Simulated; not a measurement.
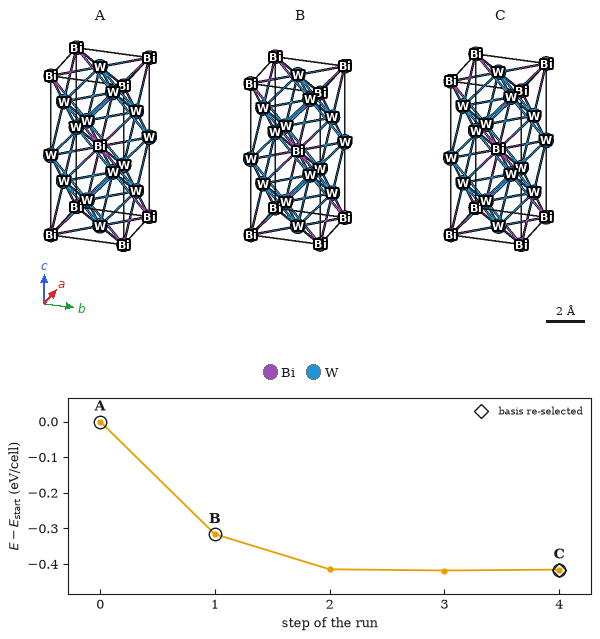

Frames of a relaxation of solid BiW₃ (built on the TiAl3 (D0_22)_139 type) (coarse preliminary run), marked on the history of the run. A ball-and-stick model of the conventional cell (2 times the calculation's cell), seen from a free direction. Lengths and directions refer to the drawn axes.

Case: TiAl3 (D0_22) type (I4/mmm, No. 139).

Theory: DFT PBE, scalar-relativistic, plane waves, PAW. (plane-wave cutoff 420 eV; k-point mesh 6 × 6 × 6; occupations gaussian; smearing width 0.1 eV; no spin polarisation; cell and atoms relaxed; force threshold 0.04 eV/Å; at most 70 steps)

Describe the path.

Answer. The atoms keep their places relative to the cell (all moves are under 0.005 Å). The drawn cell changes as follows: a = b 4.138 → 4.009 Å (−3.1 %), c 9.243 → 8.936 Å (−3.3 %); the volume changes by −9.3 %. Some distances before and after: W–W 3.102 → 3.001 Å, Bi–W 3.102 → 3.001 Å, Bi–W 2.926 → 2.835 Å, W–W 2.926 → 2.835 Å. The space group stays I4/mmm (No. 139). After 3 accepted moves (4 points after the start) the energy has fallen by 0.415 eV per cell of the calculation. All forces vanish by symmetry, so only the cell relaxes. The pressure goes from −16.47 to −0.14 GPa. At 1 point the geometry stayed and the basis and grid were re-selected for the new cell (energy shift of 2.5 meV per cell of the calculation at most each time). Cost: 27 s on 1 thread of Arm Neoverse V1 (shared host), peak memory 0.41 GiB. Energy changes below include the shifts from bases selected anew. From step 0 to 1: volume −13.4 %, energy −0.316 eV per cell of the calculation. From step 1 to 4: volume +4.8 %, energy −99.5 meV per cell of the calculation.

```tsv
step	E − E(0), meV/atom	pressure, GPa	volume, Å³/atom	note
0	0.00	-16.47	19.785	
1	-78.99	10.72	17.136	
2	-103.64	-1.71	18.091	
3	-104.49	-0.14	17.953	
4	-103.87	-0.14	17.953	same geometry, new basis
```
